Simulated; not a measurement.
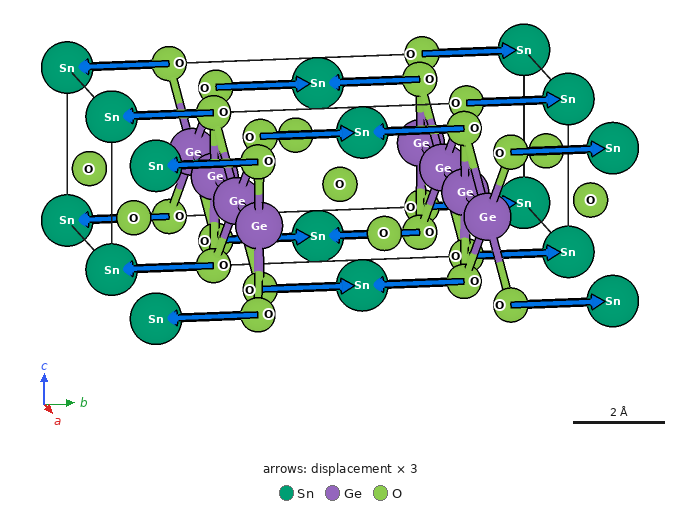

This is a relaxation of crystalline SnGe2O3 (built on the LaAl2Cu3-65 type type). The starting structure is drawn; blue arrows show the displacements (the part carried along by the change of the cell is left out), 3 times their true length.

A ball-and-stick model of the conventional cell (2 times the calculation's cell), repeated 2 × 1 × 1 with one cell outlined, seen slightly off an axis. Lengths and directions refer to the drawn axes.

The calculation used DFT, r2SCAN+rVV10, plane waves, PAW.

The input:
```yaml
crystal:
  lattice:
    - [2.6560797324, -5.1113738848, 0.0]
    - [2.6560797324, 5.1113738848, 0.0]
    - [0.0, 0.0, 3.438791555]
  atoms:
    - { symbol: Sn, position: [0.0, 0.0, 0.0] }
    - { symbol: Ge, position: [0.5, 0.0, 0.5] }
    - { symbol: Ge, position: [0.0, 0.5, 0.5] }
    - { symbol: O, position: [0.7769127077, 0.2230872923, 0.0] }
    - { symbol: O, position: [0.2230872923, 0.7769127077, 0.0] }
    - { symbol: O, position: [0.5, 0.5, 0.5] }
kpoints:
  mp_grid: { grid: [6, 6, 6] }
hamiltonian:
  xc: r2scan
  dispersion: rvv10
scf:
  occupations: { method: fermi_dirac, width: 0.03 }
relax:
  f_tol: 0.01
  cell: {}
  max_steps: 120
```

Launched with:
```bash
dft run input.yaml --threads 2 --pin off --max-ram 2211MiB --backend cpu --events-out ev --progress --plain --runs-dir out
```

**Describe the change and its energy.**

The largest moves relative to the cell, 0.71 Å, are those of O4 and O5. O4 goes along −b. Sn and Ge stay in place. The volume changes by +0.7 %, with a 5.312 → 4.445 Å (−16.3 %), b 10.223 → 13.557 Å (+32.6 %), c 3.439 → 3.121 Å (−9.3 %). Near-neighbour distances that change, for instance: Ge2–Ge3 2.656 → 2.223 Å, Sn1–O4 2.281 → 2.312 Å, Ge2–O4 2.190 → 2.198 Å. Among the angles between lasting bonds that change: Ge2–O4–Ge3 165.6° → 121.3°, Sn1–O4–Ge2 97.2° → 119.4°, Ge2–O4–Ge3 74.7° → 60.7°. The space group stays Cmmm (No. 65). After 16 accepted moves (19 points after the start) the energy has fallen by 0.900 eV per cell of the calculation. The largest force component goes from 0.068 to 0.00025 eV/Å. The pressure goes from 0.14 to −0.01 GPa. The line search rejected the trial step at point 12 of the run, counted from 0. The SCF was repeated twice at an unchanged geometry on a basis and grid sized afresh for the cell, which shifted the energy by 0.106 eV per cell of the calculation at most. Cost: 4.5 min on 2 threads of Arm Neoverse V2 (shared host), peak memory 0.98 GiB.
